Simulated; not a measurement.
# 1T-TiSe₂ monolayer from above and from the side

1T-TiSe₂ monolayer; a = 3.481 Å in the plane. This is the relaxed structure, by PBE with D3(BJ) dispersion.

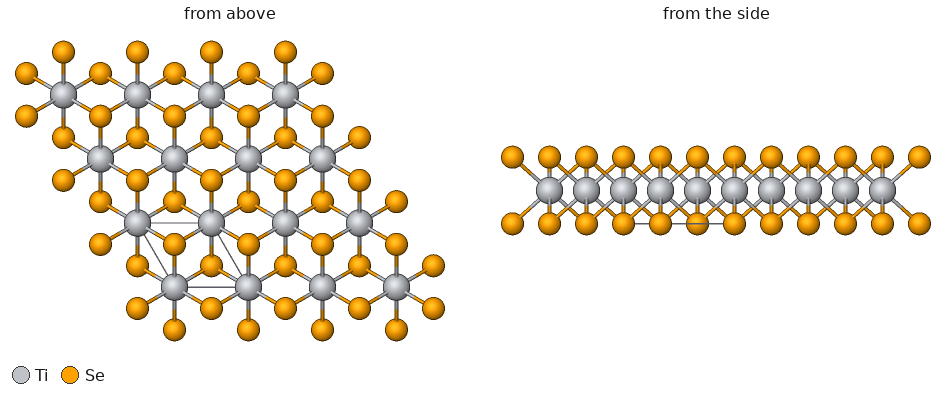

From bottom to top the planes hold Se, Ti, Se, and the layer measures 3.13 Å from the lowest to the highest nuclei. Each Ti has six Se neighbours, 2.55 Å away, at the corners of an octahedron. Seen from above, the upper and lower neighbours of Ti show at different places, turned by about 60°, which tells the octahedron from a prism.

The run (cell relaxation, PBE-D3(BJ), TiSe2, 3 atoms, k-mesh 12×12×1, cutoff 420 eV) took 2.1 min on 2 threads of Intel Xeon at 2.50GHz (Skylake/Cascade Lake), shared host.
